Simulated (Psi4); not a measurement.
## Energy and gradient calculation of TiCl3F

- system: TiCl3F, SMILES [F][Ti]([Cl])([Cl])[Cl]
- method: PBE0/cc-pVDZ, RKS (Psi4 1.11)

The geometry comes from this level: PBE0-D4/def2-TZVP.

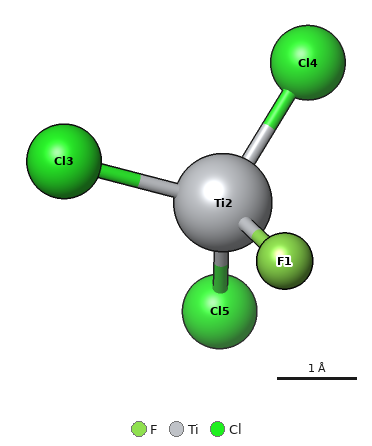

The structure as given in the input (ball-and-stick view, seen at an oblique angle; atoms are numbered from 1 in the order of the input). Sticks mark near contacts.

The input (job.py):
```python
import psi4

psi4.set_memory(1600000000)
psi4.set_num_threads(1)
psi4.core.set_output_file('cl3fti.out', False)

molecule = psi4.geometry("""
F     -0.998300     0.046400     1.499000
Ti    -0.036300    -0.011900     0.061000
Cl     1.539000    -1.476600     0.312300
Cl    -1.288300    -0.570000    -1.615800
Cl     0.833800     1.938500    -0.298000
symmetry c1
""")

options = {'basis': 'cc-pVDZ', 'scf_type': 'df', 'guess': 'sapgau'}
psi4.set_options(options)

E, wfn = psi4.gradient('PBE0', return_wfn=True)
print('gradient / Eh bohr^-1')
print(E.np.round(6))
print(f'energy = {wfn.energy():.10f} Eh')
```

Launch command:
```bash
python job.py
```

Log:
```
gradient() will perform analytic gradient computation.

   => Loading Basis Set <=

    Name: CC-PVDZ
    Role: ORBITAL
    Keyword: BASIS

         ---------------------------------------------------------
                                   SCF
                              RKS Reference
                        1 Threads,   1525 MiB Core
         ---------------------------------------------------------

  ==> Geometry <==

    Molecular point group: c1
    Full point group: C1

    Geometry (in Angstrom), charge = 0, multiplicity = 1:

       Center              X                  Y                   Z               Mass
    ------------   -----------------  -----------------  -----------------  -----------------
         F           -1.098485124854     0.066586959390     1.642140943866    18.998403162730
         TI          -0.136485124854     0.008286959390     0.204140943866    47.947941980000
         CL           1.438814875146    -1.456413040610     0.455440943866    34.968852682000
         CL          -1.388485124854    -0.549813040610    -1.472659056134    34.968852682000
         CL           0.733614875146     1.958686959390    -0.154859056134    34.968852682000

  Running in c1 symmetry.

  Rotational constants: A =      0.05277  B =      0.05277  C =      0.03847 [cm^-1]
  Rotational constants: A =   1581.98052  B =   1581.91504  C =   1153.15882 [MHz]
  Nuclear repulsion =  540.459440402293467

  Charge       = 0
  Multiplicity = 1
  Electrons    = 82
  Nalpha       = 41
  Nbeta        = 41

  ==> Algorithm <==

  SCF Algorithm Type is DF.
  DIIS enabled.
  MOM disabled.
  Fractional occupation disabled.
  Guess Type is SAPGAU.
  Energy threshold   = 1.00e-08
  Density threshold  = 1.00e-08
  Integral threshold = 1.00e-12

  ==> Primary Basis <==

  Basis Set: CC-PVDZ
    Blend: CC-PVDZ
    Number of shells: 45
    Number of basis functions: 111
    Number of Cartesian functions: 121
    Spherical Harmonics?: true
    Max angular momentum: 3

  ==> DFT Potential <==

   => LibXC <=

    Version 7.1.2

   => Composite Functional: PBE0 <=

    PBE0 Hyb-GGA Exchange-Correlation Functional

    Deriv               =              1
    GGA                 =           TRUE
    Meta                =          FALSE

    Exchange Hybrid     =           TRUE
    MP2 Hybrid          =          FALSE

   => Exchange Functionals <=

    0.7500   Perdew, Burke & Ernzerhof

   => Exact (HF) Exchange <=

    0.2500               HF

   => Correlation Functionals <=

    1.0000   Perdew, Burke & Ernzerhof

   => LibXC Density Thresholds  <==

    XC_HYB_GGA_XC_PBEH:  1.00E-15

   => Molecular Quadrature <=

    Radial Scheme          =       TREUTLER
    Pruning Scheme         =           NONE
    Nuclear Scheme         =       TREUTLER

    Blocking Scheme        =         OCTREE
    BS radius alpha        =              1
    Pruning alpha          =              1
    Radial Points          =             75
    Spherical Points       =            302
    Total Points           =         109288
    Total Blocks           =            938
    Max Points             =            256
    Max Functions          =            111
    Weights Tolerance      =       1.00E-15

   => Loading Basis Set <=

    Name: (CC-PVDZ AUX)
    Role: JKFIT
    Keyword: DF_BASIS_SCF

   => Loading Basis Set <=

    Name: SAP_HELFEM_LARGE
    Role: ORBITAL
    Keyword: SAPGAU_BASIS

  ==> Integral Setup <==

  DFHelper Memory: AOs need 0.069 GiB; user supplied 0.824 GiB.
  SCF_SUBTYPE=INCORE selected. In-core MEM_DF algorithm will be used.
  Using in-core AOs.

  ==> MemDFJK: Density-Fitted J/K Matrices <==

    J tasked:                   Yes
    K tasked:                   Yes
    wK tasked:                   No
    Memory [MiB]:               843
    Algorithm:                 Core
    Schwarz Cutoff:           1E-12
    Mask sparsity (%):       0.0000
    Fitting Condition:        1E-10

   => Auxiliary Basis Set <=

  Basis Set: (CC-PVDZ AUX)
    Blend: CC-PVDZ-JKFIT + DEF2-UNIVERSAL-JKFIT
    Number of shells: 190
    Number of basis functions: 670
    Number of Cartesian functions: 848
    Spherical Harmonics?: true
    Max angular momentum: 6

  Cached 100.0% of DFT collocation blocks in 0.294 [GiB].

  Minimum eigenvalue in the overlap matrix is 1.0658203333E-04.
  Reciprocal condition number of the overlap matrix is 2.8745359829E-05.
    Using symmetric orthogonalization.

  ==> Pre-Iterations <==

   -------------------------------------------------------
    Irrep   Nso     Nmo     Nalpha   Nbeta   Ndocc  Nsocc
   -------------------------------------------------------
     A        111     111      41      41      41       0
   -------------------------------------------------------
    Total     111     111      41      41      41       0
   -------------------------------------------------------

  ==> Iterations <==

                           Total Energy        Delta E     RMS |[F,P]|

   @DF-RKS iter   1: -2328.23172487886450   -2.32823e+03   1.50542e-02 ADIIS/DIIS
   @DF-RKS iter   2: -2326.88110670780543    1.35062e+00   1.89088e-02 ADIIS/DIIS
   @DF-RKS iter   3: -2329.42177324288014   -2.54067e+00   2.87056e-03 ADIIS/DIIS
   @DF-RKS iter   4: -2329.30480157040029    1.16972e-01   6.17457e-03 ADIIS/DIIS
   @DF-RKS iter   5: -2329.47161838052807   -1.66817e-01   7.11338e-04 ADIIS/DIIS
   @DF-RKS iter   6: -2329.47488884048198   -3.27046e-03   1.52970e-04 ADIIS/DIIS
   @DF-RKS iter   7: -2329.47500825624002   -1.19416e-04   3.28548e-05 DIIS
   @DF-RKS iter   8: -2329.47501480591473   -6.54967e-06   1.19996e-05 DIIS
   @DF-RKS iter   9: -2329.47501585229520   -1.04638e-06   2.66079e-06 DIIS
   @DF-RKS iter  10: -2329.47501590819411   -5.58989e-08   7.79485e-07 DIIS
   @DF-RKS iter  11: -2329.47501591197670   -3.78259e-09   2.05741e-07 DIIS
   @DF-RKS iter  12: -2329.47501591226364   -2.86946e-10   3.37725e-08 DIIS
   @DF-RKS iter  13: -2329.47501591227365   -1.00044e-11   1.10086e-08 DIIS
   @DF-RKS iter  14: -2329.47501591227410   -4.54747e-13   2.47766e-09 DIIS
  Energy and wave function converged.

  ==> Post-Iterations <==

   Electrons on quadrature grid:
      Ntotal   =   81.9999678300 ; deviation = -3.217e-05

    Orbital Energies [Eh]
    ---------------------

    Doubly Occupied:

       1A   -179.281399     2A   -101.742735     3A   -101.742731
       4A   -101.742714     5A    -24.824744     6A    -20.164465
       7A    -16.845230     8A    -16.844584     9A    -16.844583
      10A     -9.560891    11A     -9.560885    12A     -9.560865
      13A     -7.290846    14A     -7.290816    15A     -7.290796
      16A     -7.288126    17A     -7.288123    18A     -7.288115
      19A     -7.287873    20A     -7.287859    21A     -7.287844
      22A     -2.547706    23A     -1.654516    24A     -1.640427
      25A     -1.640423    26A     -1.218938    27A     -0.865927
      28A     -0.856672    29A     -0.856655    30A     -0.510426
      31A     -0.489490    32A     -0.489487    33A     -0.430839
      34A     -0.421752    35A     -0.421739    36A     -0.399639
      37A     -0.399629    38A     -0.390124    39A     -0.368936
      40A     -0.368924    41A     -0.357146

    Virtual:

      42A     -0.143191    43A     -0.143189    44A     -0.114259
      45A     -0.114253    46A     -0.098159    47A     -0.005560
      48A      0.036950    49A      0.036952    50A      0.040170
      51A      0.120001    52A      0.120009    53A      0.122839
      54A      0.132503    55A      0.132507    56A      0.146813
      57A      0.190710    58A      0.204867    59A      0.204892
      60A      0.372206    61A      0.455137    62A      0.455144
      63A      0.503237    64A      0.503242    65A      0.539289
      66A      0.550547    67A      0.565825    68A      0.565830
      69A      0.576570    70A      0.644308    71A      0.644328
      72A      0.645538    73A      0.649076    74A      0.664517
      75A      0.664519    76A      0.707240    77A      0.707255
      78A      0.712477    79A      0.726973    80A      0.726979
      81A      0.745258    82A      0.762168    83A      0.762181
      84A      0.827794    85A      0.827810    86A      0.863993
      87A      0.881384    88A      0.969784    89A      0.980452
      90A      0.980455    91A      1.068682    92A      1.068687
      93A      1.219514    94A      1.219561    95A      1.242250
      96A      1.326233    97A      1.326292    98A      1.385895
      99A      1.454790   100A      1.454797   101A      1.457264
     102A      1.599781   103A      1.804533   104A      1.804600
     105A      1.827134   106A      2.682957   107A      3.554674
     108A      3.554845   109A      3.699394   110A      3.699398
     111A      3.718720

    Final Occupation by Irrep:
              A
    DOCC [    41 ]
    NA   [    41 ]
    NB   [    41 ]

  @DF-RKS Final Energy: -2329.47501591227410

   => Energetics <=

    Nuclear Repulsion Energy =            540.4594404022934668
    One-Electron Energy =               -4285.7325368104602603
    Two-Electron Energy =                1518.9304669933171681
    DFT Exchange-Correlation Energy =    -103.1323864974244628
    Empirical Dispersion Energy =           0.0000000000000000
    VV10 Nonlocal Energy =                  0.0000000000000000
    Total Energy =                      -2329.4750159122736477

Computation Completed

Properties will be evaluated at   0.000000,   0.000000,   0.000000 [a0]

Properties computed using the SCF density matrix

 Multipole Moments:

 ------------------------------------------------------------------------------------
     Multipole            Electronic (a.u.)      Nuclear  (a.u.)        Total (a.u.)
 ------------------------------------------------------------------------------------

 L = 1.  Multiply by 2.5417464519 to convert [e a0] to [Debye]
 Dipole X            :         -0.7784015            0.8277374            0.0493359
 Dipole Y            :          0.0473256           -0.0502088           -0.0028831
 Dipole Z            :          1.1645819           -1.2376621           -0.0730802
 Magnitude           :                                                    0.0882217

 ------------------------------------------------------------------------------------

	total time  =         14 seconds =       0.23 minutes

         ------------------------------------------------------------
                                   SCF GRAD
         ------------------------------------------------------------

  ==> Geometry <==

    Molecular point group: c1
    Full point group: C1

    Geometry (in Angstrom), charge = 0, multiplicity = 1:

       Center              X                  Y                   Z               Mass
    ------------   -----------------  -----------------  -----------------  -----------------
         F           -1.098485124854     0.066586959390     1.642140943866    18.998403162730
         TI          -0.136485124854     0.008286959390     0.204140943866    47.947941980000
         CL           1.438814875146    -1.456413040610     0.455440943866    34.968852682000
         CL          -1.388485124854    -0.549813040610    -1.472659056134    34.968852682000
         CL           0.733614875146     1.958686959390    -0.154859056134    34.968852682000

  Nuclear repulsion =  540.459440402293467

  ==> Basis Set <==

  Basis Set: CC-PVDZ
    Blend: CC-PVDZ
    Number of shells: 45
    Number of basis functions: 111
    Number of Cartesian functions: 121
    Spherical Harmonics?: true
    Max angular momentum: 3

  ==> DFJKGrad: Density-Fitted SCF Gradients <==

    Gradient:                    1
    J tasked:                  Yes
    K tasked:                  Yes
    wK tasked:                  No
    Integrals threads:           1
    Memory [MiB]:             1144
    Schwarz Cutoff:          1E-12
    Fitting Condition:       1E-10

   => Auxiliary Basis Set <=

  Basis Set: (CC-PVDZ AUX)
    Blend: CC-PVDZ-JKFIT + DEF2-UNIVERSAL-JKFIT
    Number of shells: 190
    Number of basis functions: 670
    Number of Cartesian functions: 848
    Spherical Harmonics?: true
    Max angular momentum: 6

  ==> DFT Potential <==

   => LibXC <=

    Version 7.1.2

   => Composite Functional: PBE0 <=

    PBE0 Hyb-GGA Exchange-Correlation Functional

    Deriv               =              1
    GGA                 =           TRUE
    Meta                =          FALSE

    Exchange Hybrid     =           TRUE
    MP2 Hybrid          =          FALSE

   => Exchange Functionals <=

    0.7500   Perdew, Burke & Ernzerhof

   => Exact (HF) Exchange <=

    0.2500               HF

   => Correlation Functionals <=

    1.0000   Perdew, Burke & Ernzerhof

   => LibXC Density Thresholds  <==

    XC_HYB_GGA_XC_PBEH:  1.00E-15

   => Molecular Quadrature <=

    Radial Scheme          =       TREUTLER
    Pruning Scheme         =           NONE
    Nuclear Scheme         =       TREUTLER

    Blocking Scheme        =         OCTREE
    BS radius alpha        =              1
    Pruning alpha          =              1
    Radial Points          =             75
    Spherical Points       =            302
    Total Points           =         109288
    Total Blocks           =            938
    Max Points             =            256
    Max Functions          =            111
    Weights Tolerance      =       1.00E-15

  -Total Gradient:
     Atom            X                  Y                   Z
    ------   -----------------  -----------------  -----------------
       1       -0.000562753942     0.000029162201     0.000834457374
       2        0.000987898658    -0.000035465429    -0.001441786022
       3       -0.000018900028    -0.000028527312     0.000245852858
       4        0.000054890878     0.000146813651     0.000218806432
       5       -0.000311020590    -0.000159011365     0.000246057459

	total time  =         10 seconds =       0.17 minutes
```

Standard output:
```
gradient / Eh bohr^-1
[[-5.630e-04  2.900e-05  8.340e-04]
 [ 9.880e-04 -3.500e-05 -1.442e-03]
 [-1.900e-05 -2.900e-05  2.460e-04]
 [ 5.500e-05  1.470e-04  2.190e-04]
 [-3.110e-04 -1.590e-04  2.460e-04]]
energy = -2329.4750159123 Eh
```

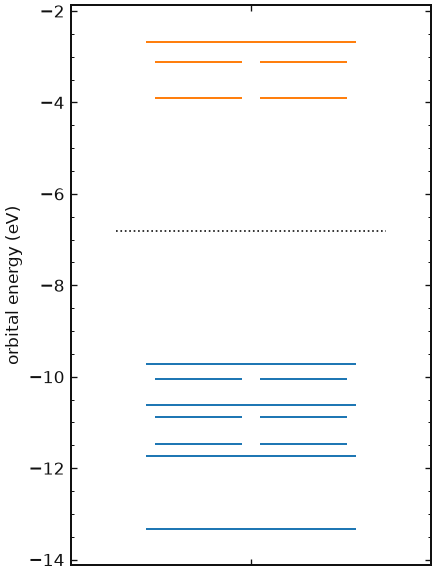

Orbital energies near the frontier; the dotted line parts filled from empty levels, and levels within 0.02 eV of each other stand side by side. Highest filled −9.72 eV, lowest empty −3.90 eV, 5.82 eV apart.

Results in brief:

| quantity | value |
| --- | --- |
| outcome | converged |
| total energy | −2329.475016 hartree |
| basis functions | 111 |
| largest force | 0.090 eV/Å |
| HOMO | −9.72 eV |
| LUMO | −3.90 eV |
| dipole moment | 0.22 D |
| hardware | 1 thread of Intel Xeon (Sapphire Rapids), 16 GiB of memory available, shared host |
| wall time | 25 s |
| peak memory | 0.81 GiB |
